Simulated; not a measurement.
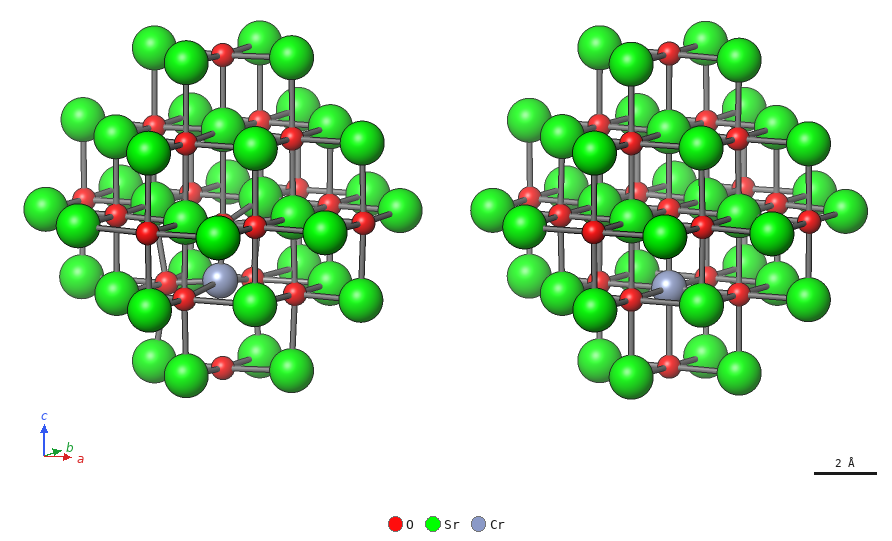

Two geometries of a defect cell of composition O32Sr31Cr (cell charge +1), drawn at one scale. One is the start of a relaxation, the other its converged end. The picture is a ball-and-stick view of the atoms within 5.8 Å of the atom that moves most (axes of the cell of the calculation (origin shifted)), seen from a free direction.

The calculation used DFT, PBEsol, PAW, plane waves. Set-up: plane-wave cutoff 420 eV; k-point mesh 1 × 1 × 1; mesh shifted by (0.25, 0.25, 0.25); collinear spin; atoms relaxed in a fixed cell; force threshold 0.03 eV/Å; at most 80 steps.

Which of the two is the end point?

Answer. The left one is the relaxed one. The atom that moves furthest is an O atom (0.50 Å along −c). Largest moves by element: O 0.50 Å, Cr 0.35 Å, Sr 0.10 Å. The cell doesn't change. Some distances before and after: Cr–O 2.572 → 1.884 Å, Cr–O 2.540 → 1.884 Å, O–Sr 2.558 → 3.126 Å, O–Sr 2.577 → 3.115 Å. Among the angles between lasting bonds that change: O–Sr–O 91.7° → 67.8°, O–Sr–O 90.4° → 67.7°, Sr–O–Sr 178.6° → 159.2°. The energy falls by 2.518 eV per cell of the calculation in 11 geometry steps. The largest force component goes from 1.6 to 0.011 eV/Å.

Limits of the set-up: the cell is charged, on a uniform background, and energies carry no finite-size correction.

Run time: the PBEsol relaxation behind this (64 atoms in its input) took 15 s of wall time on one NVIDIA GB200 GPU, with 8 threads of Arm Neoverse V2. Launch command: `dft run in.yaml --threads 8 --pin off --max-ram 118750MiB --runs-dir r --events-out ev --progress --plain --backend cuda --devices 0, --max-vram 170GiB`. The host was shared with other jobs. The program was a development build.
